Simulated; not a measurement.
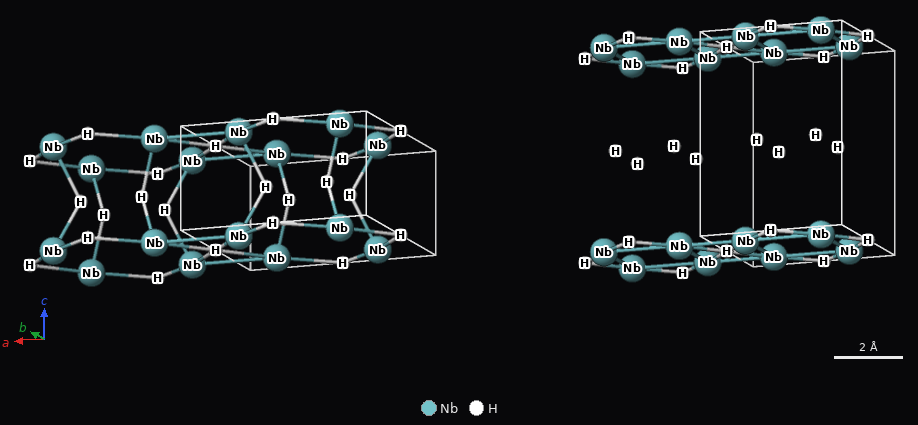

Two geometries of a crystal of Nb2H3 (a generated structure, set up in P4/mmm) (coarse preliminary run), drawn at one scale. One is the start of a relaxation, the other its converged end. A ball-and-stick model of the cell of the calculation, repeated 2 × 1 × 1 with one cell outlined, seen from a free direction.

The calculation used DFT PBE, scalar-relativistic, plane waves, PAW. Settings: plane-wave cutoff 420 eV; k-point mesh 4 × 4 × 4; occupations gaussian; smearing width 0.1 eV; no spin polarisation; cell and atoms relaxed; force threshold 0.04 eV/Å; at most 70 steps.

### Which one is relaxed?

The left one is the relaxed one. The largest moves relative to the cell, 0.35 Å, are those of H atoms. Largest moves by element: H 0.35 Å, Nb 0.05 Å. Cell: a = b 4.474 → 5.859 Å (+31.0 %), c 6.195 → 3.155 Å (−49.1 %). Volume −12.6 %. Among the contacts that change: Nb–Nb 6.195 → 3.155 Å, H–Nb 3.120 → 1.812 Å, Nb–Nb 3.171 → 4.160 Å, Nb–Nb 2.953 → 3.769 Å. New near contacts form: H–Nb (3.12 → 1.81 Å). Near contacts open: Nb–Nb (2.39 → 3.19 Å). Among the angles between lasting bonds that change: Nb–H–Nb 82.4° → 79.7°, Nb–H–Nb 97.6° → 100.3°, H–Nb–H 172.4° → 169.7°. The space group stays P4/mmm (No. 123). After 16 accepted moves (18 points after the start) the energy has fallen by 2556 meV per atom. Largest force component: 5.5 eV/Å at the start, 0.021 eV/Å at the end. Pressure: 65.55 GPa at the start and 0.09 GPa at the end. The SCF was repeated twice at an unchanged geometry on a basis and grid sized afresh for the cell, which shifted the energy by 41.6 meV per atom at most.

Timing: the PBE cell relaxation behind this (10 atoms in its input) took 1.7 min of wall time on one thread of Arm Neoverse V1, with a peak memory of 0.38 GiB. Launch command: `dft run input.yaml --threads 1 --pin off --max-ram 2560MiB --backend cpu --events-out ev --progress --plain --runs-dir out`. The host was shared, and the program was a development build.
